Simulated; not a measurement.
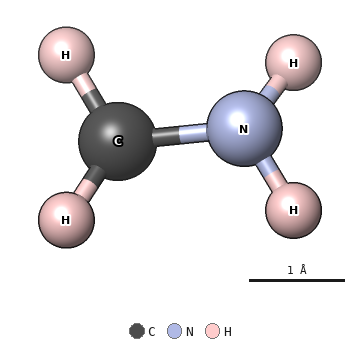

Fig. 1: The input geometry (ball-and-stick view, seen at a tilt).

## CH4N (charge +1): single-point calculation

- system: CH4N, charge +1
- method: wB97X/STO-3G, RKS

The geometry is that of the parent species in another charge or spin state. The geometry comes from this level: PBE0-D4/def2-TZVP.

### The input
```yaml
crystal:
  periodic: [false, false, false]
  atoms:
    - {symbol: C, position_ang: [-0.319900, -0.571400, -0.195400]}
    - {symbol: N, position_ang: [0.368400, 0.544400, 0.254100]}
    - {symbol: H, position_ang: [-1.285500, -0.763000, 0.252600]}
    - {symbol: H, position_ang: [0.275200, -1.412900, -0.523600]}
    - {symbol: H, position_ang: [1.200400, 0.778600, -0.264400]}
    - {symbol: H, position_ang: [-0.196500, 1.360300, 0.430400]}
basis:
  gaussian: {orbitals: STO-3G}
total_charge: 1
hamiltonian: {xc: {name: wB97X}}
accuracy: high
```

Run as:
```bash
dft run in.yaml --threads 1 --pin off --max-ram 2610MiB --events-out events.jsonl --progress --plain --runs-dir runs
```

### What the program printed
```
Functional definition: wB97X
  name "wB97X"
  parameter omega = 0.3/bohr
  parameter cx = 0.157706
  parameter cx1 = 0.726479
  parameter cx2 = 1.04760
  parameter cx3 = -5.70635
  parameter cx4 = 13.2794
  parameter css1 = -4.33879
  parameter css2 = 18.2308
  parameter css3 = -31.7430
  parameter css4 = 17.2901
  parameter cos1 = 2.37031
  parameter cos2 = -11.3995
  parameter cos3 = 6.58405
  parameter cos4 = -3.78132
  exchange = spin_sum(e_x_unif_sr(omega)*poly(b97_u_x, 1 - cx, cx1, cx2, cx3, cx4)) + cx*exact_x_sr(omega)
      + exact_x_lr(omega)
  correlation = spin_sum(e_c_pw_same_spin*poly(b97_u_same, 1, css1, css2, css3, css4))
      + integral(e_c_pw_opposite_spin*poly(b97_u_opposite, 1, cos1, cos2, cos3, cos4))
231 factors; integrals over basis functions are off by at most 7.9e-9 eV
128 factors; integrals over basis functions are off by at most 6.8e-10 eV
mean field evaluation 1: about -2549.8227 eV, gradient 2.2e1 eV
mean field evaluation 2: about -2549.3975 eV, gradient 2.8e1 eV
mean field evaluation 4: about -2551.3128 eV, gradient 4.1e-1 eV
mean field evaluation 8: about -2551.2630 eV, gradient 5.9e-3 eV
mean field evaluation 16: about -2551.2630 eV, gradient 1.1e-7 eV
mean field -2551.26298575 eV, -93.7571854180 hartree, gradient 2.0e-8 eV, S^2 0.000000; 0 other end points of the search recorded, 0 dependent functions left out
reference -2551.26298422 eV, -93.7571853620 hartree; 8, 8 occupied and 6, 6 virtual orbitals, 231 factors
Total energy: -2551.26298422 eV, -93.7571853620 hartree
```

### Summary

- outcome: converged
- total energy: −93.757185 hartree
- basis functions: 14
- SCF solution under orbital rotations: stable
- hardware: 1 thread of Arm Neoverse V1, 24 GiB of memory available, shared host
- wall time: 4.2 s
- peak memory: 0.21 GiB
